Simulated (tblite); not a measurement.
C4H7BO2Si: geometry relaxation (part 1 of 4)

- system: C4H7BO2Si
- method: GFN2-xTB geometry optimisation, gas phase (tblite 0.8.0)

It belongs to a series of runs on one base structure; here: H on C replaced by B(OH)2.

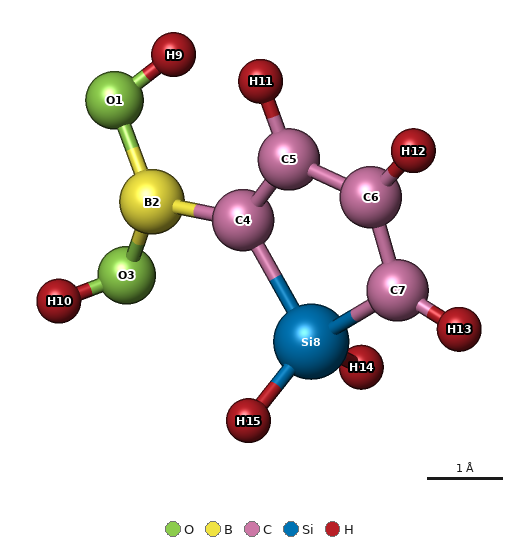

Figure 1. The structure as given in the input (ball-and-stick view, seen at a tilt; atoms are numbered from 1 in the order of the input). Bond lengths as drawn: B–C 1.56 Å, B–O 1.46 to 1.48 Å, C–C 1.31 to 1.41 Å, C–H 1.08 to 1.12 Å, C–Si 1.85 to 1.86 Å, H–O 0.99 to 1.01 Å and H–Si 1.45 to 1.46 Å.

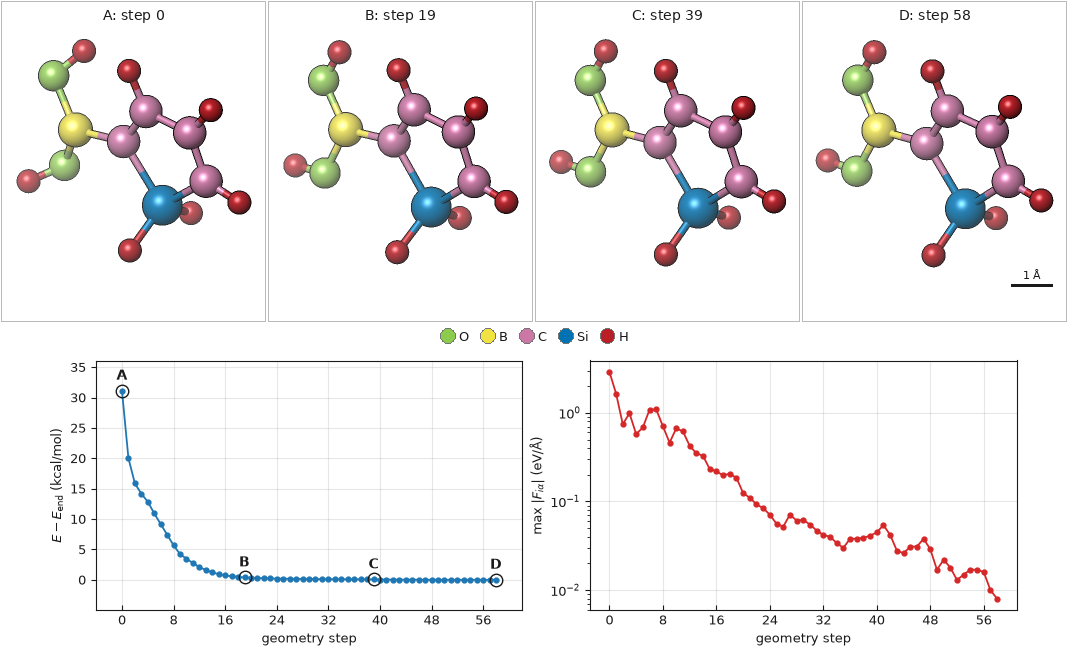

Figure 2. Frames of the relaxation (ball-and-stick view, seen at a tilt) above the curves, on which the letters mark them (steps are counted from 0).

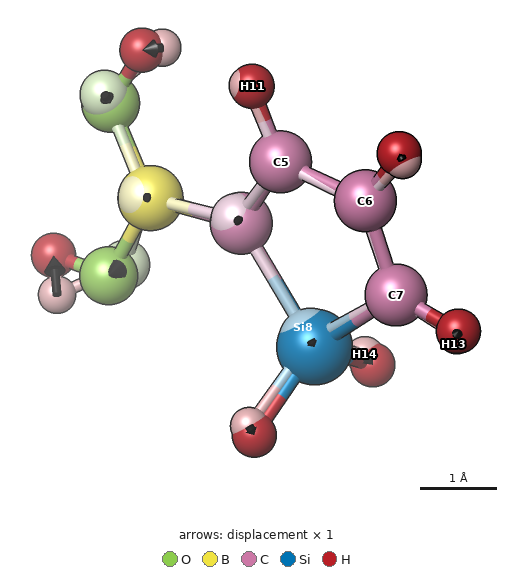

Figure 3. Start (faint) and end (solid) with the displacements as black arrows, at true length (ball-and-stick view, seen at a tilt). The two geometries are laid on each other by the best rigid fit. The energy falls by 31.1 kcal/mol in 58 geometry steps. The largest force component goes from 2.9 to 0.008 eV/Å. The atom that moves furthest after the best rigid fit is H10 (0.61 Å). By element the largest moves are H 0.61 Å, O 0.47 Å, Si 0.10 Å, C 0.10 Å, B 0.08 Å. Among the contacts that change: B2–O3 1.479 → 1.354 Å, O1–B2 1.461 → 1.367 Å, O1–H9 1.011 → 0.955 Å, C7–Si8 1.848 → 1.892 Å. Among the angles that change: B2–O1–H9 105.5° → 115.6°, B2–O3–H10 107.3° → 113.6°, C7–C6–H12 119.2° → 124.5°. (Atoms are counted from 1 in the order of the input.)

The input that produced these results follows, with the program's output.

The input
```
{"job": {"kind": "relax", "xc": "GFN2-xTB", "basis": "xTB"}, "charge": 0, "multiplicity": 1}
O      2.614300     1.121000     0.826700
B      1.877200     0.071100     0.128100
O      2.575800    -1.228000     0.018700
C      0.326900     0.140800     0.013500
C     -0.503400     1.113600     0.297000
C     -1.883800     0.894600     0.087300
C     -2.261400    -0.277000    -0.357200
Si    -0.724600    -1.283400    -0.563000
H      1.958800     1.516900     1.486700
H      3.171000    -1.176700    -0.770000
H     -0.094300     2.084400     0.662600
H     -2.656900     1.674100     0.294500
H     -3.276100    -0.601500    -0.545900
H     -0.659700    -2.428200     0.346900
H     -0.468300    -1.613600    -1.947700
```

The first line tells a small driver script what to run in tblite; the rest is the geometry in Å.

Command:
```bash
OMP_NUM_THREADS=1 python <driver script> task.json out
```

Log
```
step      E/eV     max force
  0    -631.26732    3.346
  1    -631.74826    1.960
  2    -631.92829    1.037
  3    -632.00213    1.015
  4    -632.05910    0.795
  5    -632.14266    1.006
  6    -632.21876    1.303
  7    -632.29436    1.512
  8    -632.37015    0.860
  9    -632.43352    0.561
 10    -632.46600    0.732
 11    -632.49702    0.652
 12    -632.52559    0.481
 13    -632.54684    0.403
 14    -632.56285    0.358
 15    -632.57720    0.269
 16    -632.58569    0.243
 17    -632.59085    0.242
 18    -632.59585    0.210
 19    -632.59999    0.188
 20    -632.60289    0.155
 21    -632.60408    0.124
 22    -632.60573    0.096
 23    -632.60694    0.099
 24    -632.60798    0.074
 25    -632.60868    0.063
 26    -632.60934    0.063
 27    -632.61002    0.079
 28    -632.61065    0.070
 29    -632.61113    0.062
 30    -632.61151    0.056
 31    -632.61191    0.051
 32    -632.61236    0.051
 33    -632.61276    0.047
 34    -632.61306    0.041
 35    -632.61332    0.034
 36    -632.61357    0.047
 37    -632.61382    0.043
 38    -632.61404    0.048
 39    -632.61426    0.049
 40    -632.61454    0.049
 41    -632.61489    0.058
 42    -632.61523    0.045
 43    -632.61547    0.034
 44    -632.61564    0.033
 45    -632.61582    0.034
 46    -632.61604    0.042
 47    -632.61625    0.041
 48    -632.61638    0.029
 49    -632.61646    0.022
 50    -632.61652    0.025
 51    -632.61658    0.022
 52    -632.61661    0.014
 53    -632.61664    0.015
 54    -632.61666    0.017
 55    -632.61671    0.021
 56    -632.61675    0.022
 57    -632.61678    0.013
 58    -632.61679    0.009
```

Trajectory as extended XYZ (Å, eV, eV/Å), 53 of the 59 frames kept, from step=0 to step=58
```
15
Properties=species:S:1:pos:R:3:forces:R:3 step=0 energy=-631.26732
O     2.6143    1.1210    0.8267   -2.4840  -1.0310   0.2020
B     1.8772    0.0711    0.1281    1.7150  -0.4430   2.1510
O     2.5758   -1.2280    0.0187   -0.5030   2.4610  -1.8870
C     0.3269    0.1408    0.0135    1.9400  -1.8860  -0.6440
C    -0.5034    1.1136    0.2970    0.6330   2.8990   0.9370
C    -1.8838    0.8946    0.0873   -2.1850   2.4230   0.7410
C    -2.2614   -0.2770   -0.3572   -0.8170  -1.7060  -0.6150
Si   -0.7246   -1.2834   -0.5630    0.4700  -1.4950  -0.1360
H     1.9588    1.5169    1.4867    1.4710  -0.4000  -1.5310
H     3.1710   -1.1767   -0.7700   -0.5660  -0.2420   1.3530
H    -0.0943    2.0844    0.6626   -0.6950  -0.4580  -0.2010
H    -2.6569    1.6741    0.2945    0.8790  -0.3130  -0.0360
H    -3.2761   -0.6015   -0.5459    0.1190   0.3220   0.0820
H    -0.6597   -2.4282    0.3469   -0.0280   0.0120  -0.0560
H    -0.4683   -1.6136   -1.9477    0.0490  -0.1400  -0.3610
15
Properties=species:S:1:pos:R:3:forces:R:3 step=1 energy=-631.74826
O     2.5789    1.1063    0.8296   -0.6010  -1.0870  -0.3560
B     1.9017    0.0647    0.1588    0.6900  -0.4180   1.4130
O     2.5687   -1.1929   -0.0082   -0.9000   1.6450  -0.5690
C     0.3547    0.1138    0.0043   -0.6300   0.8690   0.2680
C    -0.4944    1.1550    0.3104    0.4920  -1.5260  -0.6160
C    -1.9151    0.9292    0.0979    0.1990  -1.3530  -0.4180
C    -2.2731   -0.3014   -0.3660    0.8150   1.2170   0.5540
Si   -0.7179   -1.3047   -0.5650    0.2310  -0.5600  -0.0970
H     1.9798    1.5112    1.4648    0.2850   0.2460  -0.4640
H     3.1630   -1.1801   -0.7507    0.3550  -0.1140   0.1490
H    -0.1043    2.0779    0.6597   -0.0470   0.7670   0.2640
H    -2.6443    1.6696    0.2940   -0.3650   0.7720   0.2360
H    -3.2744   -0.5969   -0.5448   -0.5640   0.0030  -0.0730
H    -0.6601   -2.4280    0.3461   -0.0130  -0.2680   0.1190
H    -0.4676   -1.6157   -1.9529    0.0540  -0.1930  -0.4100
15
Properties=species:S:1:pos:R:3:forces:R:3 step=2 energy=-631.92829
O     2.5605    1.0869    0.8254    0.4270  -0.6140  -0.1520
B     1.9182    0.0571    0.1872   -0.5360  -0.2530   0.7290
O     2.5540   -1.1600   -0.0237   -0.6040   0.7430  -0.3990
C     0.3535    0.1185    0.0055   -0.1640   0.1470   0.1920
C    -0.4849    1.1451    0.3055    0.0020  -0.6110  -0.2940
C    -1.9209    0.9198    0.0949    0.5310  -0.1370  -0.0040
C    -2.2649   -0.2910   -0.3606    0.0050  -0.0280   0.0600
Si   -0.7128   -1.3186   -0.5669    0.1600  -0.0600  -0.1010
H     1.9897    1.5130    1.4522   -0.1270   0.5200  -0.0960
H     3.1657   -1.1827   -0.7432    0.5350  -0.0700  -0.0360
H    -0.1077    2.0868    0.6626   -0.1680   0.3350   0.1070
H    -2.6459    1.6792    0.2971   -0.1040   0.4630   0.1490
H    -3.2819   -0.5956   -0.5455    0.0000   0.1440   0.0220
H    -0.6604   -2.4318    0.3476   -0.0040  -0.3740   0.1800
H    -0.4666   -1.6189   -1.9601    0.0460  -0.2050  -0.3570
15
Properties=species:S:1:pos:R:3:forces:R:3 step=3 energy=-632.00213
O     2.5599    1.0673    0.8215    0.4600   0.1650   0.5510
B     1.9147    0.0491    0.2136   -0.9900  -0.0270   0.2220
O     2.5368   -1.1315   -0.0395   -0.0940  -0.1780  -0.7030
C     0.3535    0.1193    0.0086   -0.0170  -0.3320   0.1620
C    -0.4812    1.1353    0.2999   -0.1280   0.2780   0.0590
C    -1.9157    0.9191    0.0955    0.1170   0.0120  -0.0320
C    -2.2642   -0.2921   -0.3591    0.0730  -0.0310   0.0540
Si   -0.7073   -1.3262   -0.5697    0.0640   0.0440  -0.0870
H     1.9924    1.5234    1.4441    0.1390   0.3430  -0.3640
H     3.1763   -1.1853   -0.7395    0.3560   0.0200   0.2150
H    -0.1133    2.0952    0.6652   -0.2520  -0.0800  -0.0420
H    -2.6469    1.6907    0.3010    0.1980   0.1350   0.0600
H    -3.2836   -0.5917   -0.5450    0.0390   0.1360   0.0310
H    -0.6606   -2.4404    0.3515    0.0010  -0.3010   0.1080
H    -0.4653   -1.6242   -1.9700    0.0340  -0.1850  -0.2350
15
Properties=species:S:1:pos:R:3:forces:R:3 step=4 energy=-632.05910
O     2.5654    1.0573    0.8293    0.3700   0.1330   0.4980
B     1.8968    0.0432    0.2360   -0.5150   0.1140  -0.0120
O     2.5238   -1.1151   -0.0633   -0.2300  -0.4980  -0.5750
C     0.3525    0.1146    0.0136   -0.2040  -0.2900   0.2410
C    -0.4802    1.1332    0.2971   -0.1120   0.4150   0.1610
C    -1.9114    0.9166    0.0944   -0.1090   0.4430   0.0690
C    -2.2606   -0.2908   -0.3562   -0.0930  -0.3040  -0.0790
Si   -0.7024   -1.3315   -0.5731   -0.0090  -0.0380  -0.0670
H     1.9980    1.5356    1.4310    0.1020   0.4020  -0.2420
H     3.1891   -1.1866   -0.7324    0.4590   0.1210   0.1580
H    -0.1214    2.0997    0.6663   -0.2300  -0.2090  -0.0870
H    -2.6441    1.7008    0.3046    0.3900  -0.1220  -0.0160
H    -3.2852   -0.5870   -0.5444    0.1670   0.1500   0.0570
H    -0.6607   -2.4511    0.3558   -0.0020  -0.1680  -0.0100
H    -0.4639   -1.6310   -1.9807    0.0150  -0.1510  -0.0960
15
Properties=species:S:1:pos:R:3:forces:R:3 step=6 energy=-632.21876
O     2.5940    1.0168    0.8763   -0.3920   0.0110   0.3620
B     1.8411    0.0280    0.3100    1.0820  -0.1060  -0.7180
O     2.4528   -1.0837   -0.1803   -0.2000  -0.5160  -0.7320
C     0.3268    0.0924    0.0512   -0.2500   0.1120   0.4640
C    -0.4849    1.1392    0.2948   -0.1750   0.0230   0.2060
C    -1.9052    0.9244    0.0902   -0.2960   0.1780  -0.0730
C    -2.2509   -0.2942   -0.3482   -0.0940  -0.0590  -0.1160
Si   -0.6896   -1.3584   -0.5879   -0.2870  -0.0900   0.0660
H     2.0232    1.6052    1.3757    0.3110   0.1860  -0.1660
H     3.2616   -1.1784   -0.6939   -0.1110   0.4710   0.8020
H    -0.1591    2.1071    0.6665    0.0620  -0.0920  -0.0280
H    -2.6127    1.7286    0.3158    0.2420  -0.2850  -0.1200
H    -3.2818   -0.5628   -0.5388    0.1440   0.0250   0.0480
H    -0.6615   -2.4935    0.3652   -0.0090   0.1680  -0.3220
H    -0.4584   -1.6626   -2.0186   -0.0270  -0.0250   0.3270
15
Properties=species:S:1:pos:R:3:forces:R:3 step=7 energy=-632.29436
O     2.6048    0.9920    0.9153   -0.6120  -0.1480   0.1400
B     1.8297    0.0153    0.3383    1.0940  -0.2770  -1.0060
O     2.4035   -1.0772   -0.2727    0.3440   0.0410  -0.4910
C     0.3050    0.0807    0.0866    0.2110   0.1140   0.3940
C    -0.4938    1.1430    0.2981   -0.0750  -0.2080   0.2120
C    -1.9061    0.9313    0.0851   -0.2080  -0.2850  -0.1790
C    -2.2467   -0.2965   -0.3454   -0.0040   0.2110  -0.0900
Si   -0.6887   -1.3763   -0.5957   -0.3250   0.0850   0.1880
H     2.0459    1.6545    1.3371    0.3750  -0.1000  -0.1520
H     3.3047   -1.1615   -0.6496   -0.7920   0.4710   0.9930
H    -0.1812    2.1098    0.6661    0.2080   0.0470   0.0360
H    -2.5878    1.7402    0.3202   -0.0950  -0.1360  -0.1260
H    -3.2761   -0.5470   -0.5341   -0.0580  -0.0990  -0.0040
H    -0.6621   -2.5168    0.3636   -0.0210   0.2460  -0.4040
H    -0.4555   -1.6834   -2.0348   -0.0420   0.0370   0.4900
15
Properties=species:S:1:pos:R:3:forces:R:3 step=8 energy=-632.37015
O     2.5996    0.9908    0.9250   -0.2020  -0.5230  -0.1880
B     1.8461    0.0118    0.3185    0.4710  -0.1390  -0.7060
O     2.4035   -1.0868   -0.2916   -0.2860   0.3310  -0.1020
C     0.3035    0.0795    0.0987    0.2910   0.1640   0.2540
C    -0.4995    1.1447    0.3042    0.1430  -0.5000   0.1100
C    -1.9101    0.9305    0.0818    0.0170  -0.2930  -0.1010
C    -2.2479   -0.2953   -0.3476    0.0090   0.1390  -0.1040
Si   -0.6956   -1.3755   -0.5935   -0.2000   0.1840   0.2090
H     2.0534    1.6605    1.3320    0.0870   0.0730  -0.0120
H     3.2990   -1.1498   -0.6283    0.0170   0.2950   0.5880
H    -0.1803    2.1077    0.6655    0.1940   0.1640   0.0770
H    -2.5837    1.7358    0.3176   -0.2810   0.0400  -0.0880
H    -3.2738   -0.5464   -0.5331   -0.1840  -0.1310  -0.0390
H    -0.6625   -2.5146    0.3556   -0.0360   0.1600  -0.3260
H    -0.4561   -1.6851   -2.0269   -0.0390   0.0360   0.4270
15
Properties=species:S:1:pos:R:3:forces:R:3 step=9 energy=-632.43352
O     2.5960    0.9710    0.9412   -0.0360  -0.3050  -0.2200
B     1.8627    0.0034    0.2944   -0.3750   0.1600  -0.2540
O     2.3819   -1.0866   -0.3368    0.2640   0.3750  -0.0910
C     0.3045    0.0754    0.1240    0.2090   0.0860  -0.0390
C    -0.5039    1.1403    0.3142    0.3080  -0.4610   0.0870
C    -1.9141    0.9276    0.0761    0.2490  -0.1070   0.0780
C    -2.2485   -0.2939   -0.3517   -0.1280  -0.0140  -0.1490
Si   -0.7053   -1.3755   -0.5892    0.0090   0.3170   0.2220
H     2.0679    1.6824    1.3158    0.1600  -0.2910  -0.1430
H     3.3098   -1.1288   -0.5849   -0.0930   0.1130   0.4550
H    -0.1827    2.1089    0.6661    0.1450   0.1050   0.0620
H    -2.5783    1.7360    0.3147   -0.3830   0.1020  -0.0900
H    -3.2740   -0.5439   -0.5317   -0.2390  -0.1600  -0.0760
H    -0.6639   -2.5163    0.3413   -0.0550   0.0330  -0.2060
H    -0.4566   -1.6919   -2.0155   -0.0340   0.0500   0.3620
15
Properties=species:S:1:pos:R:3:forces:R:3 step=10 energy=-632.46600
O     2.5903    0.9622    0.9370    0.2440  -0.2300  -0.2360
B     1.8709    0.0062    0.2668   -0.6620   0.2860   0.1280
O     2.3866   -1.0859   -0.3401   -0.2860   0.2360  -0.0900
C     0.3129    0.0774    0.1288    0.1170  -0.1940  -0.2400
C    -0.4995    1.1306    0.3215    0.1290   0.0880   0.1390
C    -1.9130    0.9245    0.0761    0.1480  -0.0370   0.1430
C    -2.2531   -0.2941   -0.3580   -0.1230   0.0760  -0.0590
Si   -0.7115   -1.3654   -0.5807    0.1330   0.2480   0.1410
H     2.0730    1.6770    1.3147    0.0700  -0.2500  -0.1290
H     3.3041   -1.1184   -0.5635    0.6690   0.0160   0.2230
H    -0.1754    2.1094    0.6671    0.0510  -0.0860   0.0060
H    -2.5871    1.7329    0.3097   -0.2180   0.0130  -0.1010
H    -3.2789   -0.5495   -0.5333   -0.2010  -0.1190  -0.0860
H    -0.6654   -2.5098    0.3293   -0.0590  -0.0900  -0.0720
H    -0.4583   -1.6891   -1.9973   -0.0140   0.0400   0.2340
15
Properties=species:S:1:pos:R:3:forces:R:3 step=11 energy=-632.49702
O     2.5902    0.9403    0.9427    0.2650   0.0540  -0.1630
B     1.8651    0.0074    0.2549   -0.6160   0.1300   0.1680
O     2.3715   -1.0747   -0.3787    0.5690   0.2800  -0.1000
C     0.3161    0.0719    0.1418   -0.1140  -0.1420  -0.3410
C    -0.4958    1.1239    0.3315   -0.0120   0.2750   0.1070
C    -1.9102    0.9221    0.0761   -0.0150   0.1260   0.2150
C    -2.2574   -0.2925   -0.3634   -0.1250   0.0780  -0.0050
Si   -0.7144   -1.3591   -0.5733    0.1380   0.1310   0.0790
H     2.0885    1.6840    1.2966    0.1510  -0.4450  -0.1620
H     3.3208   -1.1027   -0.5227   -0.0550  -0.0330   0.2540
H    -0.1758    2.1102    0.6683    0.0470  -0.1700  -0.0010
H    -2.5906    1.7353    0.3052   -0.0590  -0.1190  -0.1260
H    -3.2853   -0.5510   -0.5347   -0.1160  -0.0750  -0.0910
H    -0.6681   -2.5137    0.3164   -0.0630  -0.1430   0.0090
H    -0.4591   -1.6935   -1.9828    0.0050   0.0540   0.1570
15
Properties=species:S:1:pos:R:3:forces:R:3 step=12 energy=-632.52559
O     2.5934    0.9289    0.9348    0.2620   0.1330  -0.1130
B     1.8530    0.0132    0.2476   -0.1350  -0.0910   0.0920
O     2.3758   -1.0616   -0.3891    0.4260   0.2060  -0.0880
C     0.3186    0.0691    0.1378   -0.3660   0.0810  -0.2430
C    -0.4911    1.1217    0.3386   -0.1910   0.2250   0.0160
C    -1.9081    0.9211    0.0811   -0.1610   0.1960   0.1890
C    -2.2629   -0.2890   -0.3673   -0.0930   0.0260   0.0490
Si   -0.7134   -1.3500   -0.5656   -0.0040  -0.0740   0.0060
H     2.0968    1.6727    1.2889    0.1270  -0.3250  -0.0870
H     3.3279   -1.0962   -0.5000   -0.0080   0.0010   0.2220
H    -0.1712    2.1080    0.6695    0.0630  -0.1370   0.0270
H    -2.5989    1.7333    0.2992    0.0680  -0.1560  -0.1010
H    -3.2933   -0.5562   -0.5382    0.0420   0.0130  -0.0680
H    -0.6710   -2.5151    0.3085   -0.0600  -0.1440   0.0530
H    -0.4600   -1.6918   -1.9677    0.0280   0.0450   0.0470
15
Properties=species:S:1:pos:R:3:forces:R:3 step=13 energy=-632.54684
O     2.6015    0.9195    0.9269    0.1680   0.0530  -0.1350
B     1.8414    0.0150    0.2444    0.2360  -0.1520   0.0040
O     2.3824   -1.0454   -0.4025    0.3150   0.0970  -0.0680
C     0.3125    0.0693    0.1318   -0.2290   0.1650  -0.1160
C    -0.4911    1.1223    0.3443   -0.3500   0.1950  -0.0430
C    -1.9091    0.9232    0.0883   -0.2250  -0.0080   0.0470
C    -2.2687   -0.2854   -0.3692    0.0230   0.0600   0.1280
Si   -0.7131   -1.3450   -0.5594   -0.2000  -0.2190  -0.0300
H     2.1066    1.6599    1.2797    0.0810  -0.1440   0.0180
H     3.3377   -1.0900   -0.4756   -0.0320   0.0490   0.1970
H    -0.1668    2.1046    0.6713    0.0780  -0.0500   0.0640
H    -2.6041    1.7299    0.2928    0.0290  -0.0340  -0.0310
H    -3.2989   -0.5596   -0.5423    0.1120   0.0750  -0.0510
H    -0.6746   -2.5199    0.3029   -0.0550  -0.1160   0.0710
H    -0.4600   -1.6904   -1.9553    0.0470   0.0300  -0.0540
15
Properties=species:S:1:pos:R:3:forces:R:3 step=14 energy=-632.56285
O     2.6112    0.9114    0.9180    0.0600   0.0440  -0.1070
B     1.8361    0.0143    0.2413    0.3280  -0.1220  -0.0740
O     2.3912   -1.0312   -0.4155    0.1740  -0.0250  -0.0560
C     0.3051    0.0718    0.1258   -0.1120   0.2510  -0.0120
C    -0.4975    1.1261    0.3484   -0.2300  -0.0200  -0.1030
C    -1.9137    0.9240    0.0943   -0.2000  -0.0250  -0.0170
C    -2.2727   -0.2816   -0.3685    0.0290  -0.0650   0.1200
Si   -0.7171   -1.3448   -0.5548   -0.2660  -0.2260  -0.0260
H     2.1158    1.6486    1.2726    0.0820  -0.0510   0.0750
H     3.3469   -1.0836   -0.4516    0.0160   0.0760   0.1610
H    -0.1620    2.1013    0.6741    0.0560   0.0520   0.0940
H    -2.6083    1.7274    0.2873   -0.0640   0.0910   0.0270
H    -3.3016   -0.5608   -0.5464    0.1300   0.1080  -0.0380
H    -0.6785   -2.5258    0.2992   -0.0550  -0.1000   0.0870
H    -0.4592   -1.6890   -1.9461    0.0520   0.0130  -0.1290
```

The GFN2-xTB geometry optimisation behind this (15 atoms in its input) took 0.38 s of wall time on one thread of Intel Xeon Platinum 8488C, with a peak memory of 0.18 GiB. The host was shared with other jobs.
